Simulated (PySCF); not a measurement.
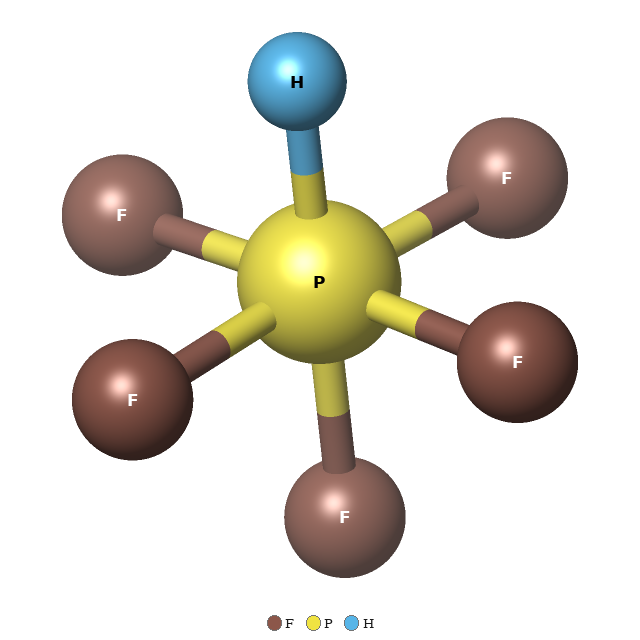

Charge −1, singlet. The computed structure is the end point of a GFN2-xTB optimisation. No frequency run is at hand to confirm it as a minimum. Level of theory: PBE0/def2-SVPD, gas phase (PySCF 2.14.0).

### Estimate the HOMO energy (Kohn–Sham orbital).

−4.61 eV.

### What is the mean static polarisability?

35.3 bohr³.

The geometry is semi-empirical. Around P such bond lengths and angles can be off by a tenth of an ångström or more and by several degrees, and values that hang on the shape move with them.

Cost: the TDDFT PBE0/def2-SVPD run behind this (7 atoms in its input) took 30 s on one thread (processor not recorded).
